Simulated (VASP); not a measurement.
## B6As with r2SCAN: from relaxation to properties

What structure does B6As take at this level, and what are its properties? The steps: relaxing cell and atoms (r2SCAN), single point with fields (r2SCAN), band structure (r2SCAN), total and projected DOS (r2SCAN), volume scan with r2SCAN, fit for r2SCAN and independent-particle dielectric function (r2SCAN). The start is a computed cell from the Materials Project.

Main program and level: VASP 6.6.1; r2SCAN; plane waves and PAW (B, As).

### Step 1. Starting point

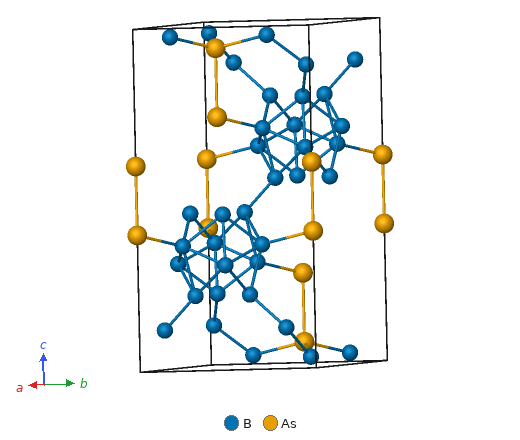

The starting structure, seen slightly off an axis (boron blue, arsenic orange). This picture shows the conventional cell, with its axes. Some periodic images of atoms are drawn too.

Coordinates:

```xyz
14
Lattice="3.0684 1.7716 3.9649 -3.0684 1.7716 3.9649 0.0000 -3.5431 3.9649" Properties=species:S:1:pos:R:3 pbc="T T T"
B     0.0000   -1.0969    1.4094
B    -0.9499    0.5485    1.4094
B     1.6857   -0.9732    7.5976
B     0.0000    1.9465    7.5976
B    -1.6857   -0.9732    7.5976
B     1.6857    0.9732    4.2972
B    -1.6857    0.9732    4.2972
B     0.0000   -1.9465    4.2972
B     0.9499   -0.5485   10.4854
B     0.0000    1.0969   10.4854
B    -0.9499   -0.5485   10.4854
B     0.9499    0.5485    1.4094
As    0.0000    0.0000    7.1435
As    0.0000    0.0000    4.7514
```

### Step 2. Relaxing cell and atoms (r2SCAN)

Properties are meant for the cell that this level of theory prefers, so cell and atoms are relaxed first (ISIF = 3) until forces and stress are small; EDIFFG sets the threshold. r2SCAN adds the kinetic-energy density, costs more than a GGA and is run with LASPH.

Input file INCAR:

```
SYSTEM = B6As
PREC = Accurate
ENCUT = 420
EDIFF = 1E-06
NELM = 100
ISMEAR = 0
SIGMA = 0.05
LREAL = .FALSE.
ALGO = Normal
METAGGA = R2SCAN
LASPH = .TRUE.
NBANDS = 37
LORBIT = 11
LWAVE = .FALSE.
LCHARG = .FALSE.
KPAR = 8
IBRION = 2
NSW = 60
ISIF = 3
EDIFFG = -0.01
```

Input file POSCAR:

```
B6As
1.0
    3.0684222178      1.7715543935      3.9649353976
   -3.0684222178      1.7715543935      3.9649353976
    0.0000000000     -3.5431087869      3.9649353976
B As
12 2
Direct
    0.0152897200      0.0152897200      0.3248784800
    0.0152897200      0.3248784800      0.0152897200
    0.8218557000      0.2724864900      0.8218557000
    0.8218557000      0.8218557000      0.2724864900
    0.2724864900      0.8218557000      0.8218557000
    0.7275135100      0.1781443000      0.1781443000
    0.1781443000      0.7275135100      0.1781443000
    0.1781443000      0.1781443000      0.7275135100
    0.9847102800      0.6751215200      0.9847102800
    0.9847102800      0.9847102800      0.6751215200
    0.6751215200      0.9847102800      0.9847102800
    0.3248784800      0.0152897200      0.0152897200
    0.6005523500      0.6005523500      0.6005523500
    0.3994476500      0.3994476500      0.3994476500
```

Input file KPOINTS:

```
Automatic mesh
0
Gamma
6 6 6
0 0 0
```

PAW data sets: B and As (PBE family, release 64).

Command:

```bash
> mpirun -np 8 vasp_std
```

The log of the run:

```text
[banner, memory and clock lines left out]
running    8 mpi-ranks, on    1 nodes
 distrk:  each k-point on    1 cores,    8 groups
 distr:  one band on    1 cores,    1 groups

 POSCAR found type information on POSCAR B As
 POSCAR found :  2 types and      14 ions
|                                                                             |
|           W    W    AA    RRRRR   N    N  II  N    N   GGGG   !!!           |
|           W    W   A  A   R    R  NN   N  II  NN   N  G    G  !!!           |
|           W    W  A    A  R    R  N N  N  II  N N  N  G       !!!           |
|           W WW W  AAAAAA  RRRRR   N  N N  II  N  N N  G  GGG   !            |
|           WW  WW  A    A  R   R   N   NN  II  N   NN  G    G                |
|           W    W  A    A  R    R  N    N  II  N    N   GGGG   !!!           |
|                                                                             |
|     For optimal performance we recommend to set                             |
|       NCORE = 2 up to number-of-cores-per-socket                            |
|     NCORE specifies how many cores store one orbital (NPAR=cpu/NCORE).      |
|     This setting can greatly improve the performance of VASP for DFT.       |
|     The default, NCORE=1 might be grossly inefficient on modern             |
|     multi-core architectures or massively parallel machines. Do your        |
|     Unfortunately you need to use the default for GW and RPA                |
|     calculations (for HF NCORE is supported but not extensively tested      |
|     yet).                                                                   |
|                                                                             |

|                                                                             |
|               ----> ADVICE to this user running VASP <----                  |
|                                                                             |
|     You enforced a specific xc type in the INCAR file but a different       |
|     [... a line on the potential file left out ...]
|     I HOPE YOU KNOW WHAT YOU ARE DOING!                                     |
|                                                                             |

 LDA part: xc-table for (None), standard interpolation
 POSCAR, INCAR and KPOINTS ok, starting setup
 FFT: planning ... GRIDC
 FFT: planning ... GRID_SOFT
 FFT: planning ... GRID
 WAVECAR not read
 entering main loop
       N       E                     dE             d eps       ncg     rms          rms(c)
DAV:   1     0.655834809963E+02    0.65583E+02   -0.18647E+04  2368   0.974E+02
DAV:   2    -0.125609624340E+03   -0.19119E+03   -0.18069E+03  3086   0.198E+02
DAV:   3    -0.133602686291E+03   -0.79931E+01   -0.79247E+01  3064   0.379E+01
DAV:   4    -0.133676763964E+03   -0.74078E-01   -0.73972E-01  3110   0.383E+00
DAV:   5    -0.133677495771E+03   -0.73181E-03   -0.73166E-03  3126   0.365E-01    0.130E+01
DAV:   6    -0.120951265651E+03    0.12726E+02   -0.77818E+00  2712   0.146E+01    0.760E+00
DAV:   7    -0.120461093349E+03    0.49017E+00   -0.35204E+00  3080   0.894E+00    0.283E+00
DAV:   8    -0.120461158086E+03   -0.64737E-04   -0.64451E-01  2775   0.389E+00    0.118E+00
DAV:   9    -0.120458549675E+03    0.26084E-02   -0.30455E-02  2907   0.840E-01    0.692E-01
DAV:  10    -0.120458958787E+03   -0.40911E-03   -0.87685E-03  2922   0.461E-01    0.151E-01
DAV:  11    -0.120458925212E+03    0.33575E-04   -0.15050E-03  2790   0.198E-01    0.702E-02
DAV:  12    -0.120458934359E+03   -0.91470E-05   -0.18795E-04  2899   0.716E-02    0.117E-02
DAV:  13    -0.120458937209E+03   -0.28496E-05   -0.19719E-05  2920   0.220E-02    0.731E-03
DAV:  14    -0.120458937153E+03    0.55528E-07   -0.18499E-06  2432   0.869E-03
   1 F= -.12045894E+03 E0= -.12045894E+03  d E =-.120459E+03
 curvature:   0.00 expect dE= 0.000E+00 dE for cont linesearch  0.000E+00
 trial: gam= 0.00000 g(F)=  0.273E-03 g(S)=  0.299E-04 ort = 0.000E+00 (trialstep = 0.100E+01)
 search vector abs. value=  0.303E-03
 bond charge predicted
       N       E                     dE             d eps       ncg     rms          rms(c)
DAV:   1    -0.120458996986E+03   -0.59777E-04   -0.10927E-02  2548   0.503E-01    0.352E-02
DAV:   2    -0.120459033949E+03   -0.36963E-04   -0.42304E-04  3008   0.952E-02    0.198E-02
DAV:   3    -0.120459028177E+03    0.57722E-05   -0.15388E-05  2926   0.200E-02    0.907E-03
DAV:   4    -0.120459027413E+03    0.76471E-06   -0.55915E-06  2856   0.101E-02
   2 F= -.12045903E+03 E0= -.12045903E+03  d E =-.902591E-04
[...]
3 F= -.12045904E+03 E0= -.12045904E+03  d E =-.106298E-03
 curvature:  -0.36 expect dE=-0.307E-04 dE for cont linesearch -0.405E-08
 trial: gam= 0.28643 g(F)=  0.567E-04 g(S)=  0.283E-04 ort =-0.184E-05 (trialstep = 0.945E+00)
 search vector abs. value=  0.109E-03
 bond charge predicted
       N       E                     dE             d eps       ncg     rms          rms(c)
DAV:   1    -0.120459082351E+03   -0.38493E-04   -0.25294E-03  2483   0.235E-01    0.115E-02
DAV:   2    -0.120459089408E+03   -0.70576E-05   -0.70116E-05  3032   0.376E-02    0.853E-03
DAV:   3    -0.120459089508E+03   -0.99638E-07   -0.52475E-06  2924   0.112E-02
   4 F= -.12045909E+03 E0= -.12045909E+03  d E =-.460562E-04
 trial-energy change:   -0.000046  1 .order   -0.000044   -0.000080   -0.000008
 step:   1.0547(harm=  1.0547)  dis= 0.00087  next Energy=  -120.459088 (dE=-0.446E-04)
 reached required accuracy - stopping structural energy minimisation
```

Wall time 92 s (8 MPI ranks of AMD EPYC 9R45, shared host); peak memory 2.2 GiB.

Lines that name or quote the potential files are left out of all logs, and their timing lines are given in words.

Parts of OUTCAR (step 2):

```text
ion  position               nearest neighbor table
   1  0.015  0.015  0.325-  10 1.77   7 1.78   6 1.78   4 1.81   2 1.90  12 1.90
   2  0.015  0.325  0.015-   9 1.77   8 1.78   6 1.78   3 1.81  12 1.90   1 1.90
   3  0.822  0.272  0.822-   8 1.73   6 1.73  10 1.78  11 1.78   2 1.81  13 2.00
   4  0.822  0.822  0.272-   6 1.73   7 1.73   9 1.78  11 1.78   1 1.81  13 2.00
   5  0.272  0.822  0.822-   8 1.73   7 1.73  10 1.78   9 1.78  12 1.81  13 2.00
   6  0.728  0.178  0.178-   4 1.73   3 1.73   1 1.78   2 1.78  11 1.81  14 2.00
   7  0.178  0.728  0.178-   4 1.73   5 1.73   1 1.78  12 1.78   9 1.81  14 2.00
   8  0.178  0.178  0.728-   3 1.73   5 1.73   2 1.78  12 1.78  10 1.81  14 2.00
   9  0.985  0.675  0.985-   2 1.77   4 1.78   5 1.78   7 1.81  11 1.90  10 1.90
  10  0.985  0.985  0.675-   1 1.77   3 1.78   5 1.78   8 1.81   9 1.90  11 1.90
  11  0.675  0.985  0.985-  12 1.77   4 1.78   3 1.78   6 1.81   9 1.90  10 1.90
  12  0.325  0.015  0.015-  11 1.77   8 1.78   7 1.78   5 1.81   2 1.90   1 1.90
  13  0.601  0.601  0.601-   3 2.00   5 2.00   4 2.00  14 2.39
  14  0.399  0.399  0.399-   6 2.00   7 2.00   8 2.00  13 2.39

  LATTYP: Found a trigonal (rhomboedric) cell.
 ALAT       =     5.3173614305
 COS(alpha) =     0.3340097504

 Subroutine GETGRP returns: Found 12 space group operations
 (whereof 12 operations were pure point group operations)

The static configuration has the point symmetry D_3d.

 Found     32 irreducible k-points:

   k-points           NKPTS =     32   k-points in BZ     NKDIM =     32   number of bands    NBANDS=     37

   dimension x,y,z NGX =    36 NGY =   36 NGZ =   36
   dimension x,y,z NGXF=    72 NGYF=   72 NGZF=   72

   ENCUT  =  420.0 eV  30.87 Ry    5.56 a.u.   8.89  8.89  8.89*2*pi/ulx,y,z

   NELECT =      46.0000    total number of electrons

 k-points in reciprocal lattice and weights: Automatic mesh
   0.00000000  0.00000000  0.00000000       0.005
   0.16666667 -0.00000000  0.00000000       0.028
   0.33333333 -0.00000000 -0.00000000       0.028
   0.50000000 -0.00000000 -0.00000000       0.014
   0.16666667  0.16666667  0.00000000       0.028
   0.33333333  0.16666667 -0.00000000       0.056
   0.50000000  0.16666667  0.00000000       0.056
  -0.33333333  0.16666667  0.00000000       0.056
  -0.16666667  0.16666667  0.00000000       0.028
[...]
-0.33333333  0.50000000  0.33333333       0.028
   0.50000000  0.50000000  0.50000000       0.005

 average (electrostatic) potential at core
       1 -27.6286       2 -27.6286       3 -27.9834       4 -27.9834       5 -27.9834
       6 -27.9834       7 -27.9834       8 -27.9834       9 -27.6286      10 -27.6286
      11 -27.6286      12 -27.6286      13 -53.7094      14 -53.7094

 E-fermi :   4.6389

 k-point     1 :       0.0000    0.0000    0.0000
  band No.  band energies     occupation
    ...
     19       3.0201      2.00000
     20       4.1710      2.00000
     21       4.1710      2.00000
     22       4.3052      2.00000
     23       4.3052      2.00000
     24       9.1630      0.00000
     25       9.4700      0.00000
     26       9.4700      0.00000
     27       9.6737      0.00000
     28      10.6197      0.00000
    ...

 k-point     2 :       0.1667   -0.0000    0.0000
  band No.  band energies     occupation
    ...
     19       3.3931      2.00000
     20       3.7519      2.00000
     21       3.9147      2.00000
     22       4.0043      2.00000
     23       4.3147      2.00000
     24       8.8654      0.00000
     25       9.3111      0.00000
     26       9.7688      0.00000
     27       9.8663      0.00000
     28      10.6516      0.00000
    ...

 k-point     3 :       0.3333   -0.0000   -0.0000
  band No.  band energies     occupation
    ...
     19       2.6147      2.00000
     20       2.6941      2.00000
     21       3.4269      2.00000
     22       3.7024      2.00000
     23       4.3001      2.00000
     24       7.9312      0.00000
     25       9.2410      0.00000
     26       9.4411      0.00000
     27       9.9214      0.00000
     28      10.6772      0.00000
    ...

  Total       -0.0031280     -0.0031280      0.0549639      0.0000000      0.0000000      0.0000000
  in kB       -0.0387476     -0.0387476      0.6808473      0.0000000      0.0000000      0.0000000
  external PRESSURE =       0.2011173 kB  Pullay stress =       0.0000000 kB

  energy-cutoff  :      420.00
  volume of cell :      129.34
      direct lattice vectors                 reciprocal lattice vectors
     3.068197472  1.771424636  3.966257078     0.162962132  0.094086231  0.084042291
    -3.068197472  1.771424636  3.966257078    -0.162962132  0.094086231  0.084042291
     0.000000000 -3.542849273  3.966257078     0.000000000 -0.188172461  0.084042291

 POSITION                                       TOTAL-FORCE (eV/Angst)
 -----------------------------------------------------------------------------------
      0.00000     -1.09749      1.40919        -0.000000     -0.001172     -0.001815
     -0.95046      0.54875      1.40919        -0.001015      0.000586     -0.001815
      1.68476     -0.97270      7.60011         0.000830     -0.000479      0.000889
      0.00000      1.94539      7.60011        -0.000000      0.000958      0.000889
     -1.68476     -0.97270      7.60011        -0.000830     -0.000479      0.000889
      1.68476      0.97270      4.29866         0.000830      0.000479     -0.000889
     -1.68476      0.97270      4.29866        -0.000830      0.000479     -0.000889
      0.00000     -1.94539      4.29866        -0.000000     -0.000958     -0.000889
      0.95046     -0.54875     10.48958         0.001015     -0.000586      0.001815
      0.00000      1.09749     10.48958        -0.000000      0.001172      0.001815
     -0.95046     -0.54875     10.48958        -0.001015     -0.000586      0.001815
      0.95046      0.54875      1.40919         0.001015      0.000586     -0.001815
      0.00000      0.00000      7.14414        -0.000000      0.000000      0.005401
      0.00000      0.00000      4.75463        -0.000000     -0.000000     -0.005401
 -----------------------------------------------------------------------------------
    total drift:                               -0.000000     -0.000000      0.000000

  FREE ENERGIE OF THE ION-ELECTRON SYSTEM (eV)
  ---------------------------------------------------
  free  energy   TOTEN  =      -120.4590895081 eV

  energy  without entropy=     -120.4590895081  energy(sigma->0) =     -120.45908951

 reached required accuracy - stopping structural energy minimisation

 total charge
# of ion       s       p       d       tot
------------------------------------------
    1        0.684   1.268   0.000   1.953
    2        0.684   1.268   0.000   1.953
    3        0.698   1.384   0.000   2.082
    4        0.698   1.384   0.000   2.082
    5        0.698   1.384   0.000   2.082
    6        0.698   1.384   0.000   2.082
    7        0.698   1.384   0.000   2.082
    8        0.698   1.384   0.000   2.082
    9        0.684   1.268   0.000   1.953
   10        0.684   1.268   0.000   1.953
   11        0.684   1.268   0.000   1.953
   12        0.684   1.268   0.000   1.953
   13        1.180   1.732   0.088   3.000
   14        1.180   1.732   0.088   3.000
--------------------------------------------------
tot         10.655  19.379   0.175  30.209

[... 3 further parts left out ...]
```

The gap is read on the k-mesh alone, so it is an upper bound where the band edges lie off the mesh. The PAW data sets were made with PBE, which is usual practice but a small mismatch for other functionals. The run keeps the 12 symmetry operations of its start, so it cannot find a distortion of lower symmetry.

Little changed from the start: no atom moved by 0.005 Å and no cell edge by 0.1 %.

Numbers from this step:

- electrons: 46
- bands: 37
- irreducible k points: 32
- symmetry operations: 12
- free energy (TOTEN): -120.4591 eV
- Fermi energy: 4.639 eV
- pressure: 0.02011 GPa
- metallic: no
- valence top at k: 0.5, 0.5, 0.5
- conduction bottom at k: 0.5, 0, 0
- least direct gap at k: 0.5, 0.5, 0.5
- SCF cycles over all ionic steps: 24
- gap on the k-mesh: 2.879 eV
- least direct gap on the k-mesh: 2.966 eV

It ends with a largest force of 0.005 eV/Å and a pressure of 0.02 GPa.

[end of part 1 of 5]

[Lines on the potential files, build, host, timing and source positions are cut from VASP's logs without a mark.]

[Logs are printed without paths, hosts, clocks, repeated set-up lines and the standing remarks that a program may print on its own settings, such as how far it seeks lower states.]

[Hosts, paths, dates, database ids (printed as entryN), source tags and the programs' standing remarks are cut or masked in the printed files.]

[A measured line is paired with the nearest computed mode of its activity, which favours agreement.]

[In band tables of VASP the shares of atoms and orbitals are scaled to a sum of 1 inside the atoms' spheres.]
